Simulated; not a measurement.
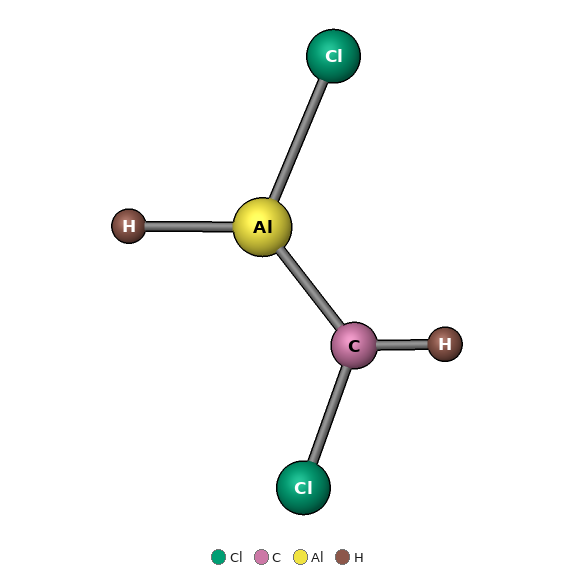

Every bond is drawn as one stick, whatever its order.

The species has charge −1 and is a spin singlet. The geometry was computed by an optimisation with PBE0-D4/def2-TZVPD. No frequency run is at hand to confirm it as a minimum.

**Count the atoms of each element.**

CH2AlCl2(-), 6 atoms: 1 carbon, 2 hydrogen, 1 aluminium and 2 chlorine.

**Count the bonded pairs by element.**

1 C–Cl, 1 C–Al, 1 C–H, 1 Al–Cl, 1 Al–H. Sticks follow a distance rule.

Run time: the PBE0-D4/def2-TZVPD run behind this (6 atoms in its input) took 40 s on 2 threads of Arm Neoverse V1. The host was shared, and the program was a development build.
